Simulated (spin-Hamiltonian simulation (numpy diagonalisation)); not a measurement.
# Magnetometry of isolated spins: Mn⁴⁺

Computed from a spin Hamiltonian for Mn⁴⁺ in a powder, as isolated centres without exchange between them. Spin S = 3/2; g = 1.9902; D = −9310 MHz. χ is taken as moment over field at 0.5 T.

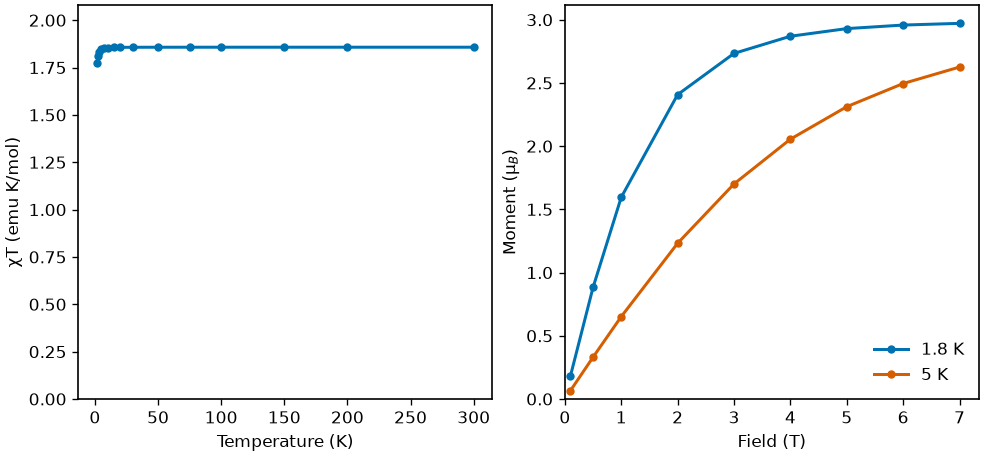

At 300 K χT is 1.857 emu K/mol, an effective moment of 3.85 μ_B. Free spins with S = 3/2 and these g values give the same: N_A μ_B² g² S(S + 1)/3k_B = 1.857. On cooling to 1.8 K it falls by 4.5 %. At 1.8 K and 7 T the moment is 2.97 μ_B, close to the saturation value g S = 2.99 μ_B.
